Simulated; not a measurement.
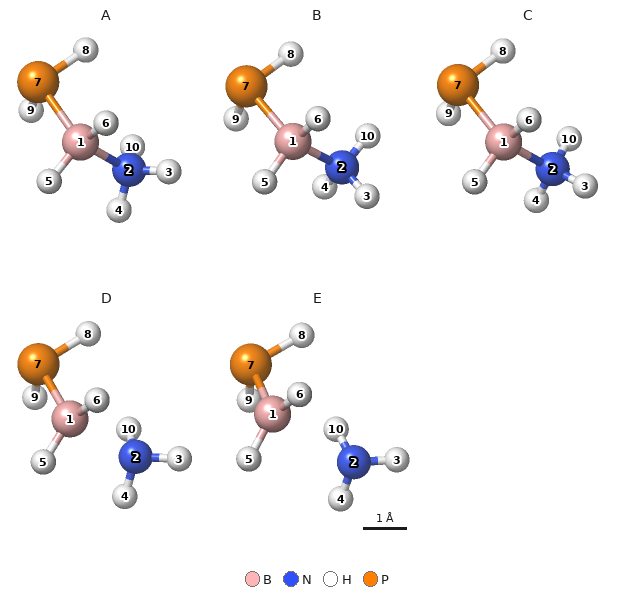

5 geometries from one relaxation of BPNH7, in shuffled order. The picture is a ball-and-stick view, seen from a free direction.

The run was meant to prepare an end point of a later path (reaction) calculation, from a guessed geometry; whether the relaxed structure still is that end point isn't judged here.

Level of theory: RKS r2SCAN/def2-SVP. Settings: no spin polarisation; force threshold 0.03 eV/Å; at most 50 steps.

Order the frames from highest to lowest energy.

E, D, A, C, B. They are steps 0, 2, 6, 9, 14, at +1.200 eV, +0.823 eV, +0.104 eV, +0.034 eV relative to the last. After 12 accepted moves (14 points after the start) the energy has fallen by 1.200 eV. Largest force component: 0.83 eV/Å at the start, 0.029 eV/Å at the end. The line search rejected the trial steps at points 5, 11 of the run, counted from 0. The forces were under the threshold at step 12 (counted from 0), but the run went on from there. The largest move after the best rigid fit is that of H3, 1.15 Å. By element the largest moves are H 1.15 Å, B 0.67 Å, N 0.44 Å, P 0.15 Å. Some distances before and after: B1–N2 2.734 → 1.637 Å, B1–P7 1.902 → 1.965 Å, B1–H5 1.205 → 1.221 Å, N2–H10 1.038 → 1.023 Å. New bonds form, among them: B1–N2 (2.73 → 1.64 Å). Bond angles that change, for instance: H5–B1–H6 121.2° → 113.0°, H5–B1–P7 118.8° → 110.9°, H6–B1–P7 117.7° → 110.8°. Cost: 11 s on 2 threads of AMD EPYC 9R45 96-Core Processor (Zen 5), on a shared host, peak memory 0.15 GiB.

Limits of the set-up: the start holds two separate molecules, 2.2 Å apart at their closest, whose relative position is a soft coordinate and is computed without a dispersion correction.
